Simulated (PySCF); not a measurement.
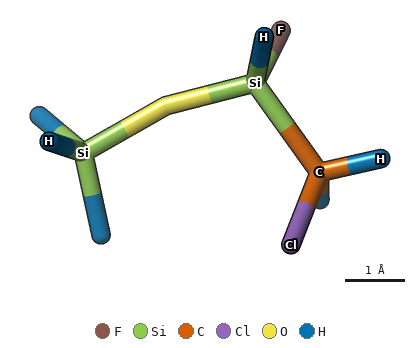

**Figure 1.** The structure as given in the input (stick view, seen at a tilt). Bond lengths as drawn: C–Cl 1.77 Å, C–H 1.08 to 1.11 Å, C–Si 1.89 Å, F–Si 1.59 Å, H–Si 1.45 to 1.47 Å and O–Si 1.60 to 1.63 Å.

Run report: CH6ClFOSi2, geometry relaxation

- system: CH6ClFOSi2
- method: PBE0-D3(BJ)/def2-SVP geometry optimisation, gas phase (PySCF 2.14.0)

**Input file**
```
{"job": {"xc": "PBE0", "basis": "def2-SVP", "d3": "d3bj", "grid": 1, "shake": 0.01, "kind": "geom"}, "charge": 0, "multiplicity": 1}
F      0.985210     2.218880    -0.534540
Si     0.682050     0.942690     0.367660
C      1.856550    -0.392850    -0.285890
Cl     1.529070    -1.973270     0.447460
O     -0.835110     0.531780     0.095120
Si    -2.200850    -0.337540    -0.093350
H      0.889450     1.316540     1.753880
H      1.819320    -0.516180    -1.361380
H      2.912530    -0.175040    -0.008700
H     -1.840590    -1.559510    -0.807120
H     -2.691850    -0.625490     1.266110
H     -3.066080     0.541720    -0.848280
```

The first line tells a small driver script what to run in PySCF; the rest is the geometry in Å.

Command:
```bash
OMP_NUM_THREADS=1 python <driver script> task.json out
```

**Log**
```
step   0  E = -1254.99593464  max force = 0.019394
step   1  E = -1255.00262070  max force = 0.006031
step   2  E = -1255.00317111  max force = 0.001984
step   3  E = -1255.00330797  max force = 0.001853
step   4  E = -1255.00347965  max force = 0.002854
step   5  E = -1255.00375628  max force = 0.004039
step   6  E = -1255.00395425  max force = 0.003340
step   7  E = -1255.00420039  max force = 0.001732
step   8  E = -1255.00429356  max force = 0.001089
step   9  E = -1255.00431623  max force = 0.000616
step  10  E = -1255.00434093  max force = 0.000731
step  11  E = -1255.00436764  max force = 0.001298
step  12  E = -1255.00440082  max force = 0.001847
step  13  E = -1255.00441800  max force = 0.001391
step  14  E = -1255.00442976  max force = 0.000580
step  15  E = -1255.00442839  max force = 0.000250
optimisation converged
```

**Trajectory as extended XYZ (Å, eV, eV/Å), 16 frames, from step=0 to step=15**
```
12
Properties=species:S:1:pos:R:3:forces:R:3 step=0 energy=-34150.17883
F     0.9852    2.2189   -0.5345    0.3533   0.9973  -0.5761
Si    0.6821    0.9427    0.3677    0.8386  -0.8263  -0.2865
C     1.8565   -0.3928   -0.2859    0.7152   0.4067   0.9090
Cl    1.5291   -1.9733    0.4475   -0.3622  -0.4316   0.2574
O    -0.8351    0.5318    0.0951   -0.0435   0.2120   0.0900
Si   -2.2008   -0.3375   -0.0934    0.1856  -0.1740   0.4045
H     0.8894    1.3165    1.7539    0.1766   0.0408   0.6182
H     1.8193   -0.5162   -1.3614   -0.1312   0.1041  -0.5914
H     2.9125   -0.1750   -0.0087   -0.3875   0.1874  -0.2450
H    -1.8406   -1.5595   -0.8071   -0.1357  -0.5744  -0.3317
H    -2.6919   -0.6255    1.2661   -0.3804  -0.1926   0.2031
H    -3.0661    0.5417   -0.8483   -0.8289   0.2506  -0.4515
12
Properties=species:S:1:pos:R:3:forces:R:3 step=1 energy=-34150.36077
F     2.1648    1.4338   -0.7633   -0.1161  -0.3101   0.1182
Si    1.7911    0.1392    0.1538    0.1958   0.1689   0.1891
C     3.0067   -1.2154   -0.2921   -0.1372  -0.0899  -0.2809
Cl    2.5546   -2.7316    0.5569   -0.0060   0.1574  -0.0386
O     0.2593   -0.3192   -0.1393   -0.1988  -0.0432  -0.1370
Si   -1.1271   -1.2157   -0.3497    0.0352   0.0600  -0.0415
H     1.9680    0.5288    1.5728   -0.0799   0.0607  -0.0067
H     3.0019   -1.4085   -1.3779    0.0242  -0.0538   0.0868
H     4.0312   -0.9497   -0.0010    0.0643   0.0122   0.0332
H    -0.8294   -2.4659   -1.1085    0.0443   0.0316   0.0300
H    -1.7165   -1.5586    0.9772    0.0725   0.0039   0.0083
H    -2.1192   -0.4062   -1.1211    0.1017   0.0023   0.0391
12
Properties=species:S:1:pos:R:3:forces:R:3 step=2 energy=-34150.37574
F     2.1580    1.4259   -0.7584   -0.0270  -0.0762   0.0354
Si    1.7914    0.1459    0.1702    0.0978   0.0409   0.0592
C     2.9843   -1.2192   -0.3027    0.0159   0.0218  -0.0821
Cl    2.5106   -2.7147    0.5596   -0.0198  -0.0053   0.0340
O     0.2620   -0.3089   -0.1354   -0.1020   0.0517  -0.0644
Si   -1.1077   -1.2183   -0.3527    0.0514  -0.0005   0.0056
H     1.9556    0.5501    1.5866   -0.0257   0.0105  -0.0168
H     2.9680   -1.4227   -1.3843   -0.0095   0.0002   0.0227
H     4.0175   -0.9701   -0.0188    0.0088  -0.0172  -0.0056
H    -0.7784   -2.4613   -1.1068   -0.0036  -0.0079   0.0031
H    -1.6838   -1.5646    0.9777    0.0066  -0.0207   0.0049
H    -2.0921   -0.4111   -1.1274    0.0073   0.0026   0.0040
12
Properties=species:S:1:pos:R:3:forces:R:3 step=3 energy=-34150.37947
F     2.1639    1.4296   -0.7551    0.0102   0.0206  -0.0076
Si    1.7942    0.1564    0.1765    0.0307  -0.0429   0.0050
C     2.9685   -1.2218   -0.3063    0.0486   0.0448   0.0216
Cl    2.4730   -2.7021    0.5710   -0.0105  -0.0298   0.0276
O     0.2637   -0.2923   -0.1370   -0.0534   0.0953  -0.0337
Si   -1.0909   -1.2206   -0.3547    0.0311  -0.0414   0.0199
H     1.9526    0.5650    1.5912   -0.0029  -0.0022  -0.0025
H     2.9383   -1.4299   -1.3856   -0.0202  -0.0035  -0.0088
H     4.0088   -0.9915   -0.0316   -0.0056  -0.0194  -0.0131
H    -0.7442   -2.4583   -1.1100   -0.0105  -0.0067  -0.0047
H    -1.6583   -1.5798    0.9764   -0.0042  -0.0170  -0.0025
H    -2.0842   -0.4239   -1.1272   -0.0134   0.0021  -0.0011
12
Properties=species:S:1:pos:R:3:forces:R:3 step=4 energy=-34150.38414
F     2.1822    1.4423   -0.7509    0.0432   0.0914  -0.0459
Si    1.7983    0.1762    0.1801   -0.0446  -0.1201  -0.0322
C     2.9422   -1.2266   -0.3078    0.0539   0.0377   0.1020
Cl    2.4109   -2.6819    0.5947    0.0032  -0.0338   0.0097
O     0.2634   -0.2564   -0.1452    0.0092   0.1467  -0.0068
Si   -1.0629   -1.2240   -0.3581   -0.0036  -0.0888   0.0257
H     1.9503    0.5867    1.5939    0.0175  -0.0128   0.0107
H     2.8880   -1.4445   -1.3836   -0.0218  -0.0100  -0.0268
H     3.9934   -1.0298   -0.0488   -0.0164  -0.0057  -0.0162
H    -0.6880   -2.4493   -1.1206   -0.0094   0.0009  -0.0134
H    -1.6101   -1.6103    0.9744   -0.0084  -0.0074  -0.0065
H    -2.0822   -0.4516   -1.1204   -0.0229   0.0020  -0.0002
12
Properties=species:S:1:pos:R:3:forces:R:3 step=5 energy=-34150.39167
F     2.2309    1.4705   -0.7440    0.0860   0.1446  -0.0865
Si    1.8035    0.2164    0.1795   -0.1386  -0.1827  -0.0596
C     2.8814   -1.2406   -0.3057    0.0268  -0.0029   0.1780
Cl    2.2798   -2.6389    0.6506    0.0307  -0.0211  -0.0216
O     0.2571   -0.1687   -0.1713    0.0842   0.2077   0.0260
Si   -1.0006   -1.2277   -0.3659   -0.0628  -0.1625   0.0240
H     1.9465    0.6247    1.5935    0.0434  -0.0269   0.0263
H     2.7778   -1.4810   -1.3726   -0.0109  -0.0192  -0.0396
H     3.9496   -1.1128   -0.0783   -0.0173   0.0287  -0.0142
H    -0.5655   -2.4180   -1.1531   -0.0049   0.0190  -0.0288
H    -1.4885   -1.6753    0.9709   -0.0115   0.0102  -0.0109
H    -2.0865   -0.5177   -1.0957   -0.0251   0.0050   0.0069
12
Properties=species:S:1:pos:R:3:forces:R:3 step=6 energy=-34150.39706
F     2.2734    1.4863   -0.7411    0.0872   0.1130  -0.0852
Si    1.8020    0.2405    0.1724   -0.1481  -0.1421  -0.0527
C     2.8337   -1.2553   -0.2992   -0.0159  -0.0343   0.1717
Cl    2.1976   -2.6098    0.7025    0.0417   0.0018  -0.0413
O     0.2450   -0.0947   -0.1975    0.1139   0.1615   0.0427
Si   -0.9559   -1.2253   -0.3734   -0.0919  -0.1642   0.0065
H     1.9446    0.6416    1.5882    0.0434  -0.0299   0.0282
H     2.6976   -1.5180   -1.3577    0.0027  -0.0225  -0.0295
H     3.9098   -1.1678   -0.0941   -0.0072   0.0571  -0.0117
H    -0.4810   -2.3782   -1.1933    0.0033   0.0299  -0.0320
H    -1.3840   -1.7226    0.9663   -0.0110   0.0199  -0.0109
H    -2.0974   -0.5658   -1.0651   -0.0183   0.0098   0.0143
12
Properties=species:S:1:pos:R:3:forces:R:3 step=7 energy=-34150.40375
F     2.2907    1.4814   -0.7477    0.0336   0.0112  -0.0338
Si    1.7957    0.2378    0.1622   -0.0765  -0.0302  -0.0208
C     2.8292   -1.2627   -0.2891   -0.0548  -0.0612   0.0727
Cl    2.2164   -2.6115    0.7336    0.0119   0.0296  -0.0466
O     0.2324   -0.0703   -0.2098    0.0891   0.0360   0.0421
Si   -0.9589   -1.2194   -0.3783   -0.0554  -0.0539  -0.0234
H     1.9492    0.6301    1.5805    0.0101  -0.0129   0.0114
H     2.6934   -1.5444   -1.3438    0.0144  -0.0154   0.0028
H     3.9045   -1.1574   -0.0902    0.0069   0.0595  -0.0083
H    -0.4848   -2.3499   -1.2292    0.0180   0.0206  -0.0124
H    -1.3615   -1.7391    0.9600    0.0056   0.0116  -0.0029
H    -2.1208   -0.5637   -1.0405   -0.0028   0.0049   0.0190
12
Properties=species:S:1:pos:R:3:forces:R:3 step=8 energy=-34150.40629
F     2.3009    1.4724   -0.7550   -0.0062  -0.0410   0.0082
Si    1.7909    0.2331    0.1563   -0.0141   0.0380   0.0011
C     2.8277   -1.2669   -0.2807   -0.0405  -0.0560  -0.0119
Cl    2.2271   -2.6163    0.7442    0.0088   0.0252  -0.0202
O     0.2262   -0.0623   -0.2141    0.0112  -0.0134   0.0259
Si   -0.9651   -1.2155   -0.3827    0.0061   0.0100  -0.0270
H     1.9515    0.6186    1.5766   -0.0078   0.0102  -0.0033
H     2.7027   -1.5597   -1.3341    0.0183   0.0044   0.0110
H     3.9003   -1.1374   -0.0799    0.0089   0.0154   0.0051
H    -0.4877   -2.3295   -1.2530    0.0051   0.0072  -0.0037
H    -1.3514   -1.7476    0.9548    0.0054  -0.0036   0.0008
H    -2.1375   -0.5581   -1.0246    0.0048   0.0034   0.0140
12
Properties=species:S:1:pos:R:3:forces:R:3 step=9 energy=-34150.40691
F     2.3048    1.4675   -0.7579   -0.0072  -0.0316   0.0083
Si    1.7882    0.2329    0.1560    0.0178   0.0317  -0.0009
C     2.8233   -1.2700   -0.2765   -0.0187  -0.0206  -0.0146
Cl    2.2251   -2.6168    0.7503    0.0017   0.0084  -0.0054
O     0.2231   -0.0561   -0.2147   -0.0170  -0.0234   0.0227
Si   -0.9635   -1.2142   -0.3865    0.0143   0.0178  -0.0192
H     1.9499    0.6196    1.5758   -0.0086   0.0124  -0.0048
H     2.7037   -1.5667   -1.3292    0.0101   0.0093   0.0035
H     3.8951   -1.1334   -0.0741    0.0033  -0.0004   0.0076
H    -0.4822   -2.3172   -1.2683    0.0002   0.0018  -0.0035
H    -1.3399   -1.7576    0.9492    0.0035  -0.0084  -0.0017
H    -2.1422   -0.5573   -1.0164    0.0007   0.0030   0.0081
12
Properties=species:S:1:pos:R:3:forces:R:3 step=10 energy=-34150.40758
F     2.3068    1.4599   -0.7624   -0.0010  -0.0019  -0.0011
Si    1.7853    0.2330    0.1578    0.0352   0.0030  -0.0055
C     2.8198   -1.2725   -0.2694    0.0164   0.0282  -0.0044
Cl    2.2214   -2.6185    0.7546   -0.0079  -0.0162   0.0108
O     0.2203   -0.0534   -0.2111   -0.0376  -0.0194   0.0200
Si   -0.9621   -1.2140   -0.3931    0.0167   0.0158  -0.0067
H     1.9470    0.6259    1.5758   -0.0055   0.0117  -0.0039
H     2.7103   -1.5700   -1.3225   -0.0030   0.0103  -0.0070
H     3.8899   -1.1284   -0.0609   -0.0047  -0.0183   0.0080
H    -0.4777   -2.3022   -1.2913   -0.0048  -0.0026  -0.0050
H    -1.3294   -1.7757    0.9376    0.0013  -0.0121  -0.0049
H    -2.1463   -0.5532   -1.0074   -0.0050   0.0016  -0.0002
12
Properties=species:S:1:pos:R:3:forces:R:3 step=11 energy=-34150.40830
F     2.3102    1.4522   -0.7679    0.0075   0.0298  -0.0142
Si    1.7823    0.2362    0.1616    0.0316  -0.0270  -0.0083
C     2.8127   -1.2749   -0.2571    0.0470   0.0667   0.0091
Cl    2.2055   -2.6189    0.7615   -0.0142  -0.0354   0.0209
O     0.2166   -0.0477   -0.2051   -0.0371  -0.0096   0.0195
Si   -0.9557   -1.2153   -0.4040    0.0079   0.0047   0.0034
H     1.9425    0.6404    1.5764    0.0001   0.0084  -0.0011
H     2.7144   -1.5714   -1.3114   -0.0138   0.0084  -0.0148
H     3.8813   -1.1293   -0.0395   -0.0112  -0.0305   0.0072
H    -0.4660   -2.2788   -1.3286   -0.0075  -0.0042  -0.0074
H    -1.3082   -1.8093    0.9166   -0.0015  -0.0119  -0.0075
H    -2.1502   -0.5522   -0.9948   -0.0089   0.0005  -0.0069
12
Properties=species:S:1:pos:R:3:forces:R:3 step=12 energy=-34150.40921
F     2.3093    1.4409   -0.7763    0.0140   0.0610  -0.0257
Si    1.7783    0.2407    0.1705    0.0103  -0.0631  -0.0108
C     2.8087   -1.2747   -0.2339    0.0715   0.0950   0.0231
Cl    2.1838   -2.6233    0.7653   -0.0197  -0.0488   0.0267
O     0.2119   -0.0488   -0.1894   -0.0195   0.0117   0.0169
Si   -0.9495   -1.2197   -0.4239   -0.0040  -0.0124   0.0127
H     1.9355    0.6671    1.5789    0.0065   0.0023   0.0024
H     2.7315   -1.5639   -1.2918   -0.0226   0.0041  -0.0190
H     3.8735   -1.1301    0.0039   -0.0160  -0.0366   0.0045
H    -0.4555   -2.2428   -1.3911   -0.0081  -0.0036  -0.0086
H    -1.2870   -1.8678    0.8750   -0.0026  -0.0086  -0.0086
H    -2.1551   -0.5468   -0.9795   -0.0098  -0.0008  -0.0136
12
Properties=species:S:1:pos:R:3:forces:R:3 step=13 energy=-34150.40968
F     2.3061    1.4356   -0.7801    0.0111   0.0554  -0.0226
Si    1.7747    0.2462    0.1806   -0.0132  -0.0585  -0.0067
C     2.8064   -1.2720   -0.2099    0.0585   0.0715   0.0220
Cl    2.1584   -2.6272    0.7666   -0.0138  -0.0358   0.0169
O     0.2080   -0.0509   -0.1738    0.0071   0.0219   0.0115
Si   -0.9417   -1.2254   -0.4445   -0.0158  -0.0228   0.0109
H     1.9282    0.6927    1.5830    0.0091  -0.0035   0.0053
H     2.7456   -1.5517   -1.2717   -0.0175  -0.0004  -0.0129
H     3.8675   -1.1368    0.0475   -0.0125  -0.0244   0.0020
H    -0.4432   -2.2084   -1.4504   -0.0042  -0.0010  -0.0074
H    -1.2668   -1.9250    0.8305   -0.0035  -0.0018  -0.0062
H    -2.1577   -0.5462   -0.9701   -0.0052  -0.0005  -0.0129
12
Properties=species:S:1:pos:R:3:forces:R:3 step=14 energy=-34150.41000
F     2.2959    1.4364   -0.7775    0.0003   0.0244  -0.0055
Si    1.7732    0.2461    0.1888   -0.0194  -0.0298  -0.0014
C     2.8158   -1.2658   -0.1963    0.0187   0.0219   0.0060
Cl    2.1570   -2.6342    0.7571   -0.0065  -0.0101   0.0046
O     0.2082   -0.0647   -0.1618    0.0152   0.0223   0.0020
Si   -0.9449   -1.2303   -0.4564   -0.0074  -0.0165   0.0039
H     1.9235    0.7021    1.5885    0.0055  -0.0066   0.0048
H     2.7663   -1.5347   -1.2619   -0.0049  -0.0026  -0.0021
H     3.8735   -1.1360    0.0755   -0.0036  -0.0047   0.0009
H    -0.4471   -2.2002   -1.4755    0.0002   0.0022  -0.0041
H    -1.2798   -1.9490    0.8051    0.0003   0.0005  -0.0009
H    -2.1562   -0.5388   -0.9778    0.0016  -0.0008  -0.0081
12
Properties=species:S:1:pos:R:3:forces:R:3 step=15 energy=-34150.40996
F     2.2946    1.4426   -0.7699   -0.0033  -0.0027   0.0064
Si    1.7714    0.2485    0.1926   -0.0128   0.0049   0.0034
C     2.8136   -1.2638   -0.1910   -0.0075  -0.0096  -0.0076
Cl    2.1461   -2.6326    0.7585    0.0028   0.0068  -0.0038
O     0.2069   -0.0612   -0.1619    0.0126   0.0065  -0.0013
Si   -0.9396   -1.2326   -0.4632   -0.0048  -0.0076  -0.0022
H     1.9198    0.7022    1.5934    0.0021  -0.0072   0.0038
H     2.7632   -1.5315   -1.2571    0.0045  -0.0016   0.0047
H     3.8711   -1.1413    0.0833    0.0021   0.0064   0.0018
H    -0.4361   -2.1943   -1.4872    0.0030   0.0013  -0.0018
H    -1.2717   -1.9596    0.7943   -0.0019   0.0027  -0.0008
H    -2.1539   -0.5455   -0.9841    0.0033   0.0000  -0.0025
```

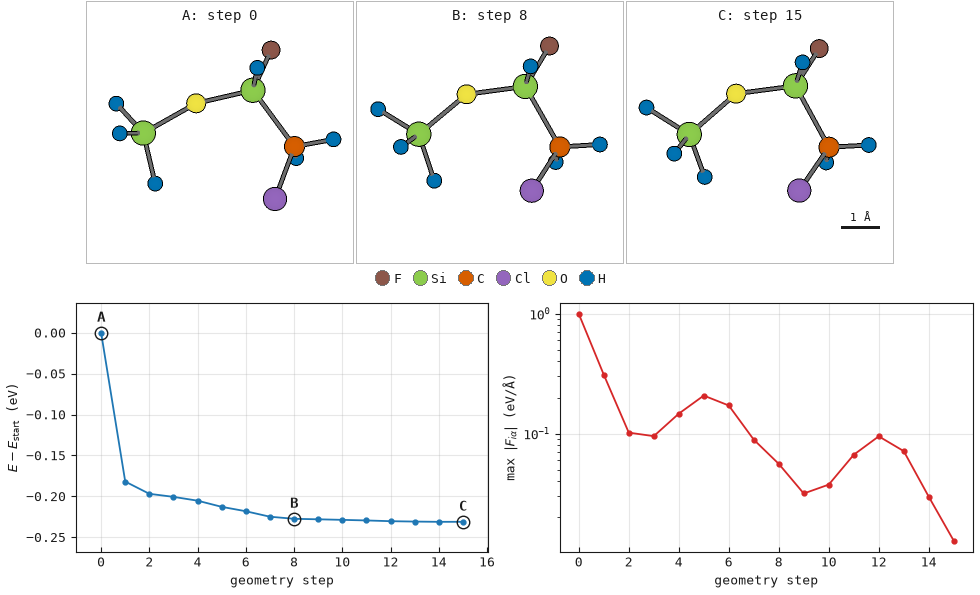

**Figure 2.** Frames of the relaxation (ball-and-stick view, seen at a tilt) above the curves, on which the letters mark them (steps are counted from 0).

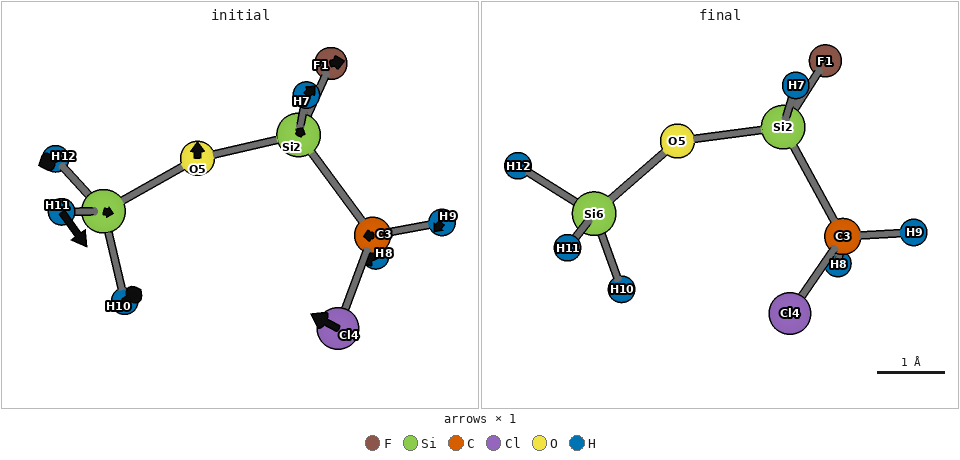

**Figure 3.** Before (left) and after (right) the relaxation, at one scale (ball-and-stick view, seen at a tilt). The black arrows give the displacements, at true length. H11 moves most after the best rigid fit: 0.67 Å. By element the largest moves are H 0.67 Å, Cl 0.53 Å, O 0.26 Å, F 0.24 Å, C 0.17 Å, Si 0.17 Å. Among the contacts that change: Si6–H12 1.446 → 1.489 Å, Si2–O5 1.595 → 1.634 Å, O5–Si6 1.630 → 1.667 Å, Si6–H10 1.460 → 1.492 Å. Among the angles that change: Si2–O5–Si6 162.6° → 146.2°, Si2–C3–Cl4 111.8° → 107.5°, H10–Si6–H12 113.7° → 109.4°. After 15 geometry steps the energy has fallen by 0.231 eV. Largest force component: 1 eV/Å at the start, 0.013 eV/Å at the end. (Atoms are counted from 1 in the order of the input.)

**Summary**

| quantity | value |
| --- | --- |
| outcome | converged |
| total energy | −1255.004428 hartree |
| dipole moment | 0.94 D |
| point group | C1 |
| hardware | 1 CPU thread, shared host |
| wall time | 1.7 min |
| peak memory | 0.53 GiB |

Hardware: one thread of Arm Neoverse V1. The machine was shared with other jobs.
